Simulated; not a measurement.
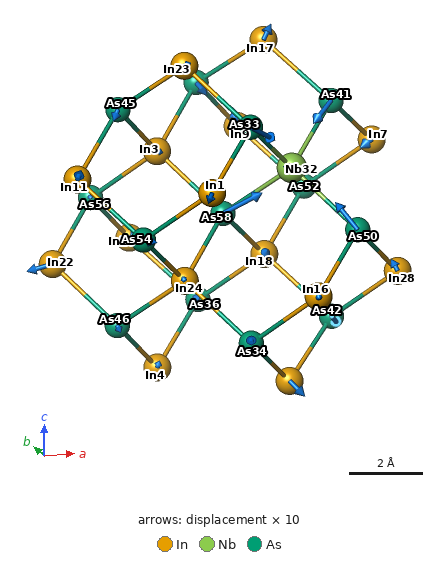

This is a relaxation of a defect cell of composition In30Nb2As32. The starting structure is drawn; blue arrows show the displacements, 10 times their true length.

The picture is a ball-and-stick view of the atoms within 5.8 Å of the atom that moves most (axes of the cell of the calculation), seen from a free direction.

Computed with DFT, PBEsol, PAW, plane waves. Set-up: plane-wave cutoff 420 eV; k-point mesh 1 × 1 × 1; mesh shifted by (0.25, 0.25, 0.25); collinear spin; atoms relaxed in a fixed cell; force threshold 0.03 eV/Å; at most 80 steps.

Which element moves most?

Answer. Arsenic: up to 0.13 Å, against 0.08 Å for indium.

What happened in the run?

Answer. After 5 geometry steps the energy has fallen by 0.777 eV per cell of the calculation. Largest force component: 0.96 eV/Å at the start, 0.0046 eV/Å at the end. The largest move is that of an As atom, 0.13 Å along [3 −2 2]. Largest moves by element: As 0.13 Å, In 0.08 Å, Nb 0.05 Å. The cell stays as it was. Among the contacts that change: As–Nb 2.682 → 2.530 Å, As–Nb 2.661 → 2.534 Å, As–Nb 2.636 → 2.532 Å, As–In 2.579 → 2.660 Å. Bond angles that change, for instance: In–As–In 110.7° → 107.2°, In–As–Nb 108.0° → 111.3°, As–In–As 108.9° → 111.8°. The program noted that the starting moments weren't kept.

Run time: the run behind this (64 atoms in its input, 3 SCF iterations) took 13 s of wall time on one NVIDIA GB200 GPU, with 8 threads of Arm Neoverse V2. Command: `dft run in.yaml --threads 8 --pin off --max-ram 118750MiB --runs-dir r --events-out ev --progress --plain --backend cuda --devices 0, --max-vram 170GiB`. The host was shared, so the time is rough. The program was a development build.
